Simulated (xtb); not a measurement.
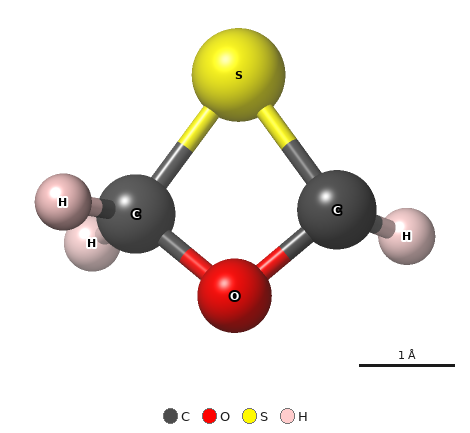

**Figure 1.** The input geometry (ball-and-stick view, seen at a tilt).

# Geometry relaxation, with input and output: C₂H₃OS (charge +1) (part 1 of 3)

C₂H₃OS, charge +1, computed with GFN2-xTB, ALPB solvent acetonitrile (xtb 6.7.1 later snapshot).

## Input file (start.xyz)
```
7

C     -0.46682000     0.93802000    -0.22824000
O      0.57500000     0.46319000     0.59231000
C      0.50753000    -0.90565000     0.26807000
S     -0.85285000    -0.70316000    -0.93787000
H     -0.11777000     1.65463000    -0.97675000
H     -1.29870000     1.35474000     0.34718000
H      0.22322000    -1.52667000     1.12287000
```

Launched with:
```bash
xtb start.xyz --gfn 2 -o -c 1 --alpb acetonitrile > xtb.out 2> xtb.err
```

## The program's output
```
* xtb version 6.7.1
   ID    Z sym.   atoms
    1    6 C      1, 3
    2    8 O      2
    3   16 S      4
    4    1 H      5-7

           -------------------------------------------------
          |                Calculation Setup                |
           -------------------------------------------------

          program call               : xtb start.xyz --gfn 2 -o -c 1 --alpb acetonitrile
          coordinate file            : start.xyz
          omp threads                :                     1

           -------------------------------------------------
          |                 G F N 2 - x T B                 |
           -------------------------------------------------

      * Hamiltonian:
        H0-scaling (s, p, d)           1.850000    2.230000    2.230000
        zeta-weighting                 0.500000
      * Dispersion:
        s8                             2.700000
        a1                             0.520000
        a2                             5.000000
        s9                             5.000000
      * Repulsion:
        kExp                           1.500000    1.000000
        rExp                           1.000000
      * Coulomb:
        alpha                          2.000000
        third order                    shell-resolved
        anisotropic                    true
        a3                             3.000000
        a5                             4.000000
        cn-shift                       1.200000
        cn-exp                         4.000000
        max-rad                        5.000000

      * Solvation model:               ALPB
        Solvent                        acetonitrile
        Parameter file                 internal GFN2-xTB/ALPB
        Dielectric constant                3.7500E+01
        Reference state                gsolv [1 M gas/solution]
        Free energy shift                  5.1987E-03 Eh       3.2622E+00 kcal/mol
        Temperature                        2.9815E+02 K
        Density                            7.8600E-01 kg/L
        Solvent mass                       4.1050E+01 g/mol
        Interaction kernel             P16
        Born radius scaling (c1)           1.7214E+00
        Born radii integrator          GBOBC
        Born offset                        0.0000E+00 a0       0.0000E+00 AA
        H-bond correction              true
        Ion screening                  false
        Surface tension                    1.0000E-05 Eh       1.5569E+01 dyn/cm
        Grid points                               230 per atom

          ...................................................
          :                      SETUP                      :
          :.................................................:
          :  # basis functions                  25          :
          :  # atomic orbitals                  24          :
          :  # shells                           12          :
          :  # electrons                        22          :
          :  max. iterations                   250          :
          :  Hamiltonian                  GFN2-xTB          :
          :  restarted?                      false          :
          :  GBSA solvation                   true          :
          :  PC potential                    false          :
          :  electronic temp.          300.0000000     K    :
          :  accuracy                    1.0000000          :
          :  -> integral cutoff          0.2500000E+02      :
          :  -> integral neglect         0.1000000E-07      :
          :  -> SCF convergence          0.1000000E-05 Eh   :
          :  -> wf. convergence          0.1000000E-03 e    :
          :  Broyden damping             0.4000000          :
          :  net charge                          1          :
          :  unpaired electrons                  0          :
          ...................................................

 iter      E             dE          RMSdq      gap      omega  full diag
   1    -12.7008496 -0.127008E+02  0.462E+00    1.91       0.0  T
   2    -12.6972406  0.360899E-02  0.356E+00    2.21       1.0  T
   3    -12.7062966 -0.905597E-02  0.187E+00    1.93       1.0  T
   4    -12.7124205 -0.612389E-02  0.899E-01    2.03       1.0  T
   5    -12.7148712 -0.245076E-02  0.249E-01    1.98       1.0  T
   6    -12.7149917 -0.120461E-03  0.614E-02    1.99       1.0  T
   7    -12.7149907  0.992728E-06  0.391E-02    1.99       1.0  T
   8    -12.7149927 -0.194161E-05  0.141E-02    1.99       2.7  T
   9    -12.7149933 -0.683039E-06  0.490E-03    1.99       7.7  T
  10    -12.7149934 -0.891358E-07  0.482E-04    1.99      78.5  T
  11    -12.7149934 -0.255149E-09  0.140E-04    1.99     269.6  T

   *** convergence criteria satisfied after 11 iterations ***

         #    Occupation            Energy/Eh            Energy/eV
      -------------------------------------------------------------
         1        2.0000           -0.8400025             -22.8576
       ...           ...                  ...                  ...
         5        2.0000           -0.6611026             -17.9895
         6        2.0000           -0.6475250             -17.6201
         7        2.0000           -0.6249066             -17.0046
         8        2.0000           -0.5633980             -15.3308
         9        2.0000           -0.5429992             -14.7758
        10        2.0000           -0.5322782             -14.4840
        11        2.0000           -0.4980888             -13.5537 (HOMO)
        12                         -0.4249362             -11.5631 (LUMO)
        13                         -0.3289132              -8.9502
        14                         -0.2413129              -6.5665
        15                         -0.1074141              -2.9229
        16                         -0.0871163              -2.3706
       ...                                ...                  ...
        24                          0.2436464               6.6300
      -------------------------------------------------------------
                  HL-Gap            0.0731526 Eh            1.9906 eV
             Fermi-level           -0.4615125 Eh          -12.5584 eV

 SCC (total)                   0 d,  0 h,  0 min,  0.004 sec
 SCC setup                      ...        0 min,  0.000 sec (  5.332%)
 Dispersion                     ...        0 min,  0.000 sec (  1.037%)
 classical contributions        ...        0 min,  0.000 sec (  0.194%)
 integral evaluation            ...        0 min,  0.001 sec ( 14.074%)
 iterations                     ...        0 min,  0.002 sec ( 55.382%)
 molecular gradient             ...        0 min,  0.001 sec ( 21.793%)
 printout                       ...        0 min,  0.000 sec (  1.746%)

         :::::::::::::::::::::::::::::::::::::::::::::::::::::
         ::                     SUMMARY                     ::
         :::::::::::::::::::::::::::::::::::::::::::::::::::::
         :: total energy             -12.637952989103 Eh    ::
         :: w/o Gsasa/hb/shift       -12.629897353032 Eh    ::
         :: gradient norm              0.131952021433 Eh/a0 ::
         :: HOMO-LUMO gap              1.990584260602 eV    ::
         ::.................................................::
         :: SCC energy               -12.714993121429 Eh    ::
         :: -> isotropic ES            0.123394280423 Eh    ::
         :: -> anisotropic ES         -0.001180238553 Eh    ::
         :: -> anisotropic XC          0.003411131976 Eh    ::
         :: -> dispersion             -0.002934225834 Eh    ::
         :: -> Gsolv                  -0.088383922445 Eh    ::
         ::    -> Gelec               -0.080328286374 Eh    ::
         ::    -> Gsasa               -0.010177617996 Eh    ::
         ::    -> Ghb                 -0.003076672826 Eh    ::
         ::    -> Gshift               0.005198654751 Eh    ::
         :: repulsion energy           0.077040132325 Eh    ::
         :: add. restraining           0.000000000000 Eh    ::
         :: total charge               1.000000000000 e     ::
         :::::::::::::::::::::::::::::::::::::::::::::::::::::

      -----------------------------------------------------------
     |                   =====================                   |
     |                        A N C O P T                        |
     |                   =====================                   |
     |               Approximate Normal Coordinate               |
     |                Rational Function Optimizer                |
      -----------------------------------------------------------

          ...................................................
          :                      SETUP                      :
          :.................................................:
          :   optimization level            normal          :
          :   max. optcycles                   200          :
          :   ANC micro-cycles                  20          :
          :   degrees of freedom                15          :
          :.................................................:
          :   RF solver                   davidson          :
          :   write xtbopt.log                true          :
          :   linear?                        false          :
          :   energy convergence         0.5000000E-05 Eh   :
          :   grad. convergence          0.1000000E-02 Eh/α :
          :   maximum RF displ.          1.0000000          :
          :   Hlow (freq-cutoff)         0.1000000E-01      :
          :   Hmax (freq-cutoff)         5.0000000          :
          :   S6 in model hess.         20.0000000          :
          ...................................................

generating ANC from exact Hessian ...
Using Lindh-Hessian (1995)
 Shifting diagonal of input Hessian by    0.0000000000000000
 Lowest  eigenvalues of input Hessian
    0.000000    0.000000    0.000000    0.000000    0.000000    0.000000
    0.015422    0.057174    0.073412    0.091258    0.105386    0.134606
    0.175620    0.221421    0.459153    0.646187    0.899767    1.102006
 Highest eigenvalues
    0.646187    0.899767    1.102006    1.106743    1.273819    1.404965

........................................................................
.............................. CYCLE    1 ..............................
........................................................................

 iter      E             dE          RMSdq      gap      omega  full diag
   1    -12.7149934 -0.127150E+02  0.489E-05    1.99       0.0  T
   2    -12.7149934 -0.211386E-12  0.299E-05    1.99    1264.3  T
   3    -12.7149934  0.646594E-12  0.262E-05    1.99    1444.9  T
     SCC iter.                  ...        0 min,  0.001 sec
     gradient                   ...        0 min,  0.001 sec
 * total energy  :   -12.6379530 Eh     change       -0.1658229E-10 Eh
   gradient norm :     0.1319512 Eh/α   predicted     0.0000000E+00 (-100.00%)
   displ. norm   :     0.4226542 α      lambda       -0.3238990E-01
   maximum displ.:     0.2679279 α      in ANC's #1, #3, #6, ...

........................................................................
.............................. CYCLE    2 ..............................
........................................................................

 iter      E             dE          RMSdq      gap      omega  full diag
   1    -12.7448204 -0.127448E+02  0.134E+00    2.65       0.0  T
   2    -12.7451540 -0.333543E-03  0.727E-01    2.49       1.0  T
   3    -12.7460799 -0.925927E-03  0.524E-01    2.59       1.0  T
   4    -12.7465744 -0.494503E-03  0.150E-01    2.54       1.0  T
   5    -12.7466343 -0.598988E-04  0.343E-02    2.55       1.1  T
   6    -12.7466348 -0.548218E-06  0.812E-03    2.55       4.7  T
   7    -12.7466349 -0.579951E-07  0.409E-03    2.55       9.2  T
   8    -12.7466349 -0.442884E-08  0.971E-04    2.55      38.9  T
   9    -12.7466349 -0.586528E-09  0.479E-04    2.55      78.9  T
     SCC iter.                  ...        0 min,  0.001 sec
     gradient                   ...        0 min,  0.001 sec
 * total energy  :   -12.6649080 Eh     change       -0.2695498E-01 Eh
   gradient norm :     0.0914805 Eh/α   predicted    -0.1908796E-01 ( -29.19%)
   displ. norm   :     0.4572643 α      lambda       -0.3338307E-01
   maximum displ.:     0.2710861 α      in ANC's #10, #3, #1, ...

........................................................................
.............................. CYCLE    3 ..............................
........................................................................

 iter      E             dE          RMSdq      gap      omega  full diag
   1    -12.7792207 -0.127792E+02  0.147E+00    3.63       0.0  T
   2    -12.7803666 -0.114595E-02  0.709E-01    3.47       1.0  T
   3    -12.7805763 -0.209666E-03  0.424E-01    3.56       1.0  T
   4    -12.7808091 -0.232811E-03  0.130E-01    3.51       1.0  T
   5    -12.7808302 -0.211358E-04  0.321E-02    3.52       1.2  T
   6    -12.7808305 -0.211206E-06  0.754E-03    3.52       5.0  T
   7    -12.7808305 -0.300469E-07  0.451E-03    3.52       8.4  T
   8    -12.7808305 -0.995658E-08  0.925E-04    3.52      40.8  T
   9    -12.7808305 -0.119991E-09  0.308E-04    3.52     122.8  T
     SCC iter.                  ...        0 min,  0.001 sec
     gradient                   ...        0 min,  0.001 sec
 * total energy  :   -12.6789438 Eh     change       -0.1403579E-01 Eh
   gradient norm :     0.0885760 Eh/α   predicted    -0.2018157E-01 (  43.79%)
   displ. norm   :     0.0861238 α      lambda       -0.5793293E-02
   maximum displ.:     0.0507389 α      in ANC's #3, #14, #11, ...
```

The xtb run behind this (7 atoms in its input) needed 0.06 s on one thread of Arm Neoverse V1. The host was shared with other jobs.
